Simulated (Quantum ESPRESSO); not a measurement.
# Energy and gap at +3 % biaxial strain: 1T-SbSI, 1 layer

**Set-up.** Quantum ESPRESSO 7.5 driven by ASE, PBE, GBRV ultrasoft, ESM (bc1); atomic heights clamped; cell area 14.474 Å² at zero strain.

```
strain (%)  energy (meV a cell)  gap on the mesh (eV)
        −3                64.04                 1.680
      −1.5                15.22                 1.641
         0                 0.00                 1.597
      +1.5                14.52                 1.547
```

One more run was made and is withheld. What are energy and gap at +3 %, and how stiff is the sheet?

**Fit.** About zero, E'' = (15.22 + 14.52 − 2 × 0.00)/1.5² = 13.22 meV per %² and E' = (14.52 − 15.22)/3 = −0.23 meV per %. With E = A K ε², where K = (C11 + C22)/2 + C12 (C11 + C12 for a hexagonal sheet), K = 13.22 × 10/(2 × 14.474) × 16.02 = 73 N/m. The parabola gives E(+3 %) = 0.00 + 3 × (−0.23) + 4.5 × 13.22 = 58.8 meV. Continuing the last slope, the gap is 2 × 1.547 − 1.597 = 1.497 eV.

**Check.** E = 55.6 meV and the gap 1.496 eV. The parabola misses by +3.2 meV, too high, since bonds soften under tension. The gap's line misses by +0.001 eV.

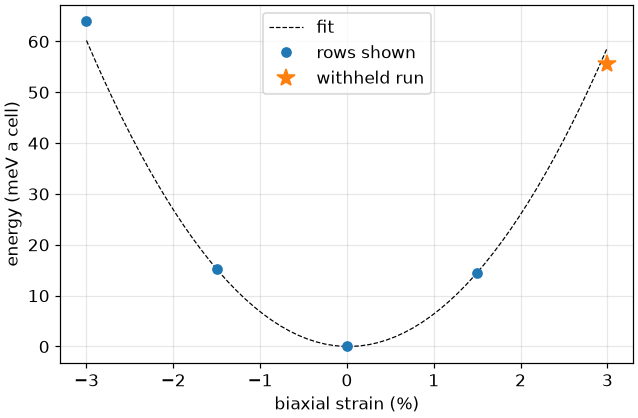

The rows shown, the fit and the withheld run.

Caveats: Clamped heights stiffen sheets with several planes. Semilocal gap, no spin-orbit coupling.

Measured cost: 3.3 min on 4 MPI ranks of Arm Neoverse V2, shared host (Quantum ESPRESSO, whole script of 5 runs, PBE, SbSI, k-mesh 12×12×1, cutoff 40 Ry).

[Logs are printed without paths, hosts, clocks, repeated set-up lines and the standing remarks that a program may print on its own settings, such as how far it seeks lower states.]
